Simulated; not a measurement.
# Glassy 69SiO₂-9K₂O-9ZnO-12BaO (mol %): density of states

Glassy 69SiO₂-9K₂O-9ZnO-12BaO (mol %). The cell has 89 atoms. It was melted and quenched with a classical force field, then relaxed with the functional used here. Calculated with the RPBE functional (a plane-wave cutoff of 420 eV and the Γ point alone). The curves show what each element contributes.

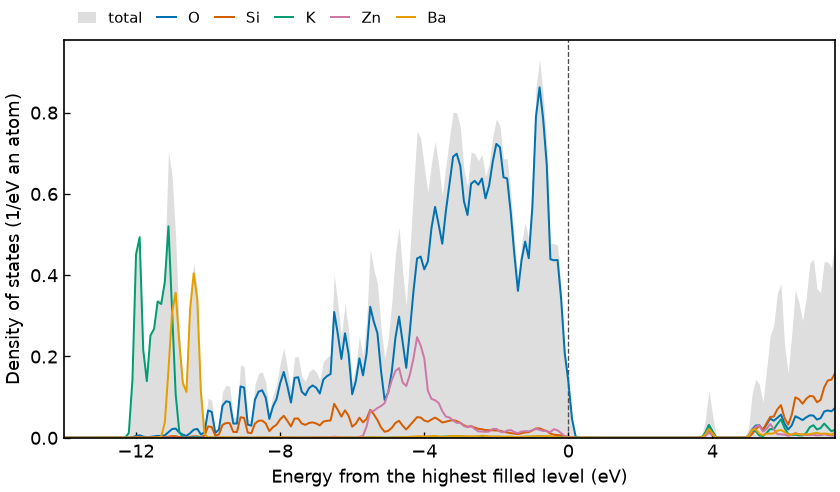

Filled and empty levels are 3.9 eV apart. Only the Γ point was run; other k-points may narrow this a little. The uppermost 1.5 eV of filled states are almost all O p. The coloured curves come from projections on atomic orbitals, which miss part of the empty states. The lone peak at 3.9 eV is a single level: the Γ point catches only the bottom of that band, and more k-points would fill the empty stretch above it. Gaps from RPBE are as a rule too small. Another cell of the same composition would give somewhat different levels, above all at the edges of the gap, where single levels can stand apart from the rest.

The run (SCF and DOS, RPBE, K6Ba4Zn3Si22O54, 89 atoms, k-mesh 1×1×1, cutoff 420 eV) took 29 s on 4 threads of Arm Neoverse V1, shared host.
